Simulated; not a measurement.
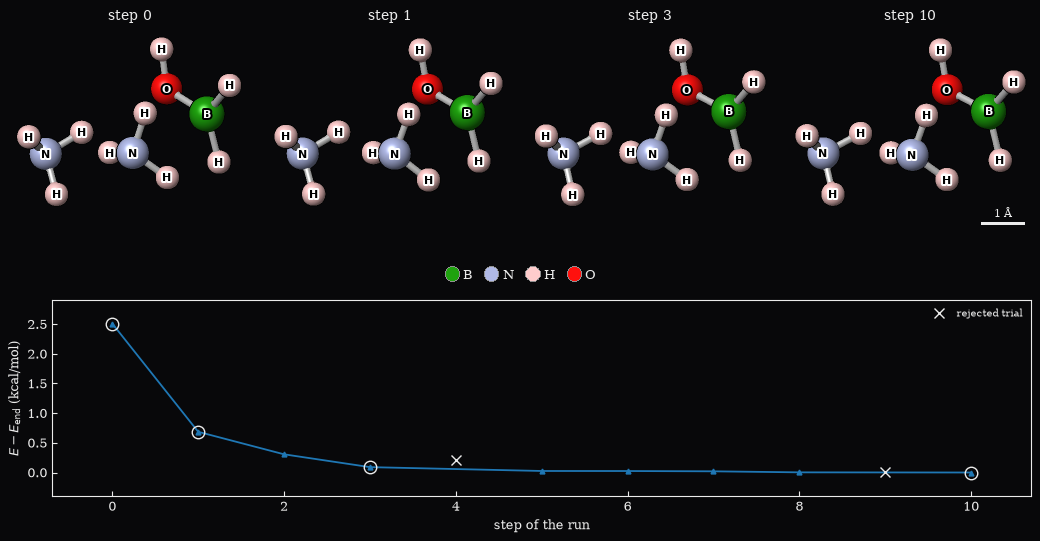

Frames of a relaxation of BN2H9O, marked on the history of the run. A ball-and-stick model, seen from a free direction.

The run was meant to prepare an end point of a later path (reaction) calculation, from a guessed geometry; whether the relaxed structure still is that end point isn't judged here.

The calculation used an electronic-structure code, RKS B3LYP/def2-SVP.

Input file:
```yaml
crystal:
  periodic: [false, false, false]
  atoms:
    - { symbol: B, position_ang: [-0.895636, -1.392801, 0.720211] }
    - { symbol: "N", position_ang: [-0.182747, 1.345217, 1.085166] }
    - { symbol: H, position_ang: [-1.942684, -1.034119, 0.247673] }
    - { symbol: H, position_ang: [-0.696694, -1.544913, 1.902945] }
    - { symbol: H, position_ang: [0.741648, -0.056769, -1.563004] }
    - { symbol: O, position_ang: [0.109582, -1.770505, -0.217236] }
    - { symbol: H, position_ang: [0.12107, 1.098452, 0.142344] }
    - { symbol: "N", position_ang: [0.974666, 0.833383, -2.00264] }
    - { symbol: H, position_ang: [0.321703, 0.789419, 1.77082] }
    - { symbol: H, position_ang: [-1.179992, 1.158261, 1.170105] }
    - { symbol: H, position_ang: [0.889483, -2.148051, 0.207708] }
    - { symbol: H, position_ang: [0.120387, 1.384939, -2.068347] }
    - { symbol: H, position_ang: [1.619414, 1.337588, -1.395646] }
basis:
  gaussian: { orbitals: def2-SVP }
hamiltonian:
  xc: b3lyp
relax:
  f_tol: 0.03
  max_steps: 50
```

Command:
```bash
dft run input.yaml --threads 2 --pin off --max-ram 3072MiB --backend cpu --events-out ev --progress --plain --runs-dir out
```

Q: What happens along the run?

A: The largest move after the best rigid fit is that of H4, 0.19 Å. By element the largest moves are H 0.19 Å, N 0.14 Å, B 0.10 Å, O 0.03 Å. Among the contacts that change: B1–O6 1.425 → 1.355 Å. Bond angles that change, for instance: H3–B1–H4 124.4° → 122.2°, H7–N2–H9 110.1° → 108.0°. The energy falls by 2.51 kcal/mol in 8 accepted moves (10 points after the start). The largest force component goes from 1.7 to 0.029 eV/Å. The line search rejected the trial steps at points 4, 9 of the run, counted from 0. From step 0 to 1: H10 moves most (0.19 Å), energy −1.82 kcal/mol. From step 1 to 3: H4 moves most (0.10 Å), energy −0.60 kcal/mol. From step 3 to 10: H11 moves most (0.02 Å), energy −0.09 kcal/mol.

```tsv
step	E − E(0), kcal/mol	largest force component, eV/Å	note
0	0.00	1.6908	
1	-1.82	0.8595	
2	-2.20	0.3689	
3	-2.42	0.2095	
4	-2.30	0.2960	rejected
5	-2.48	0.0895	
6	-2.48	0.0610	
7	-2.49	0.1007	
8	-2.51	0.0650	
9	-2.50	0.0342	rejected
10	-2.51	0.0286
```

The B3LYP/def2-SVP relaxation behind this (13 atoms in its input) took 27 s of wall time on 2 threads of Arm Neoverse V1, with a peak memory of 0.2 GiB. The host was shared with other jobs. The program was a development build.
